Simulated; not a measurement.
CH$_{5}$BN$_{2}$Se: several calculations on one system

Part 1: Relaxation

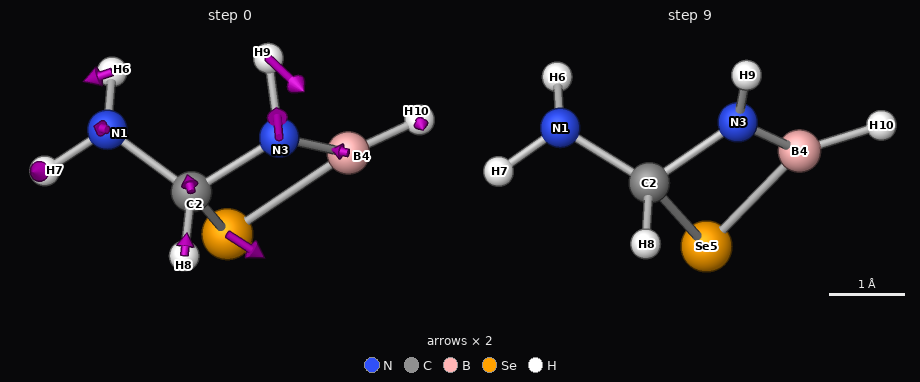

The structure of CH5BN2Se before (left) and after (right) a relaxation, at one scale. The purple arrows give the displacements, 2 times their true length.

The picture is a ball-and-stick view, seen at a tilt.

The run was meant to prepare an end point of a later path (inversion) calculation, from a guessed geometry; whether the relaxed structure still is that end point isn't judged here.

These are results of RKS B3LYP/def2-mTZVP, not measurements.

Input
```yaml
crystal:
  periodic: [false, false, false]
  atoms:
    - { symbol: "N", position_ang: [-1.5435, -0.1069, 0.2235] }
    - { symbol: C, position_ang: [-0.3021, -0.6629, -0.1254] }
    - { symbol: "N", position_ang: [0.7094, -0.2701, 0.7961] }
    - { symbol: B, position_ang: [1.7897, 0.4685, -0.1487] }
    - { symbol: Se, position_ang: [0.4421, 0.077, -1.7252] }
    - { symbol: H, position_ang: [-1.5186, 0.9951, 0.1403] }
    - { symbol: H, position_ang: [-2.2541, -0.364, -0.5096] }
    - { symbol: H, position_ang: [-0.3338, -1.7501, -0.1932] }
    - { symbol: H, position_ang: [0.393, 0.4638, 1.5258] }
    - { symbol: H, position_ang: [2.7009, 1.0984, 0.0194] }
basis:
  gaussian: { orbitals: def2-mTZVP }
hamiltonian:
  xc: b3lyp
relax:
  f_tol: 0.015
  max_steps: 40
output:
  orbitals: {}
```

Command:
```bash
dft run input.yaml --threads 2 --pin off --max-ram 3072MiB --backend cpu --events-out ev --progress --plain --runs-dir out
```

Q: Describe what moved and what it gained.

A: After 9 geometry steps the energy has fallen by 171.3 kJ/mol. The largest force component goes from 5.8 to 0.012 eV/Å. The atom that moves furthest after the best rigid fit is H9 (0.51 Å). By element the largest moves are H 0.51 Å, N 0.36 Å, Se 0.32 Å, C 0.14 Å, B 0.13 Å. Among the contacts that change: N3–B4 1.614 → 1.400 Å, C2–Se5 1.913 → 2.120 Å, B4–Se5 2.111 → 1.975 Å, N1–H6 1.105 → 1.015 Å. Among the angles between lasting bonds that change: B4–N3–H9 106.3° → 133.5°, N3–B4–Se5 85.7° → 97.2°, N3–C2–Se5 99.1° → 89.7°.

Part 2: Relaxation

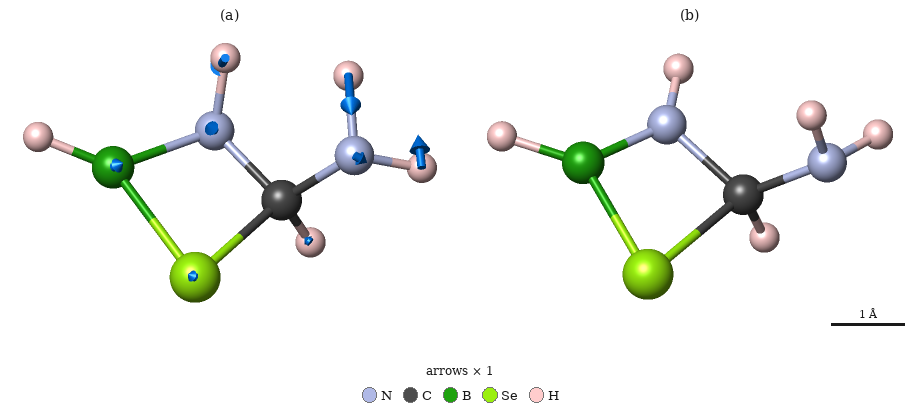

The structure of CH5BN2Se before (left) and after (right) a relaxation, at one scale. The blue arrows give the displacements, at their true length.

A ball-and-stick model, seen face on.

The run was meant to prepare an end point of a later path (inversion) calculation, from a guessed geometry; whether the relaxed structure still is that end point isn't judged here.

Level of theory: RKS B3LYP/def2-mTZVP. Set-up: no spin polarisation; force threshold 0.015 eV/Å; at most 40 steps.

> Summarise the run.

The energy falls by 1.882 eV in 12 accepted moves (13 points after the start). Largest force component: 5.8 eV/Å at the start, 0.0095 eV/Å at the end. The line search rejected the trial step at point 11 of the run, counted from 0. An H atom moves most after the best rigid fit: 0.92 Å. Largest moves by element: H 0.92 Å, N 0.22 Å, B 0.21 Å, Se 0.13 Å, C 0.08 Å. Among the contacts that change: B–N 1.614 → 1.398 Å, C–Se 1.913 → 2.048 Å, B–Se 2.111 → 1.982 Å, H–N 1.105 → 1.014 Å. Among the angles between lasting bonds that change: B–N–H 106.3° → 132.7°, N–B–Se 85.7° → 95.7°, H–N–H 101.9° → 110.3°. Among other motions, torsion angles change about C–N by about 45°.

Part 3: Path

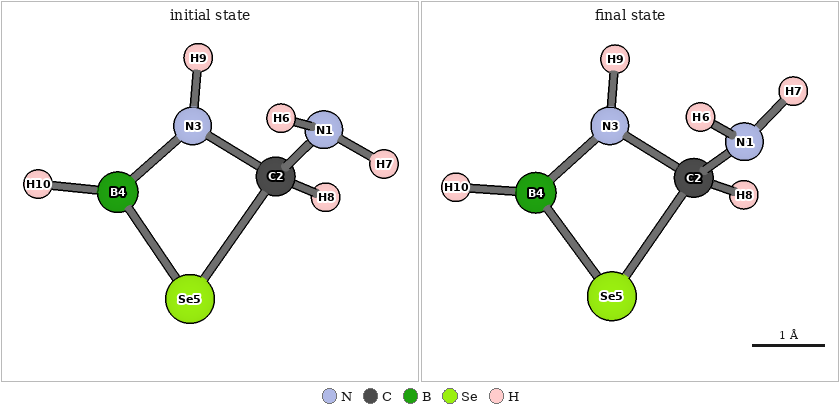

The two relaxed end points of a path for CH5BN2Se. The picture is a ball-and-stick view, seen at a tilt.

Theory: RKS B3LYP/def2-mTZVP.

Run with 9 movable images; climbing image; force threshold 0.05 eV/Å; iteration limit 49.

Start:
```xyz
10

N    -1.6329   -0.0317    0.1551
C    -0.3426   -0.5263   -0.1059
N     0.6888    0.0759    0.7067
B     1.6747    0.5093   -0.1878
Se    0.7320    0.0159   -1.8515
H    -1.6982    0.9719    0.0156
H    -2.3541   -0.4988   -0.3839
H    -0.3411   -1.6152   -0.0939
H     0.6252    0.0545    1.7176
H     2.7311    0.9932    0.0310
```

End:
```xyz
10

N    -1.6678   -0.0391   -0.2711
C    -0.3348   -0.5169   -0.2607
N     0.6343    0.0727    0.6736
B     1.6844    0.5161   -0.1354
Se    0.8190    0.0492   -1.8558
H    -1.7197    0.9714   -0.1978
H    -2.2534   -0.4747    0.4350
H    -0.3386   -1.6043   -0.2125
H     0.5279   -0.0105    1.6779
H     2.7315    0.9848    0.1499
```

> Predict the minimum-energy path and its barrier.

The highest point, image 6, lies 0.193 eV above the start and 0.026 eV above the end; the end is at +0.167 eV relative to the start. The motion is an umbrella inversion at N1. No bond forms or breaks between the ends. Among the angles between lasting bonds that change up to the highest image: H6–N1–H7 109.7° → 116.7°, C2–N1–H7 113.1° → 119.9°. The band converged in 12 iterations, with a climbing image at the top. At the top, the vibrational analysis gives one imaginary mode (389i cm⁻¹), as a transition state must have.

Energies of the converged images:

```csv
image,path (Å),E (eV)
0,0.00,0.000
1,0.13,0.005
2,0.25,0.023
3,0.38,0.061
4,0.50,0.122
5,0.63,0.176
6,0.75,0.193
7,0.89,0.185
8,1.02,0.176
9,1.15,0.170
10,1.29,0.167
```

The geometry at the top of the path:

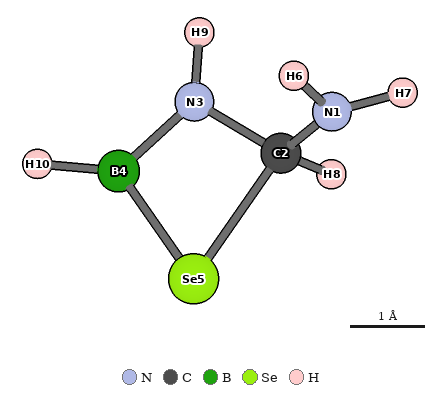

The run took 7 min on 2 threads of Arm Neoverse V2, on a shared host, peak memory 0.34 GiB.
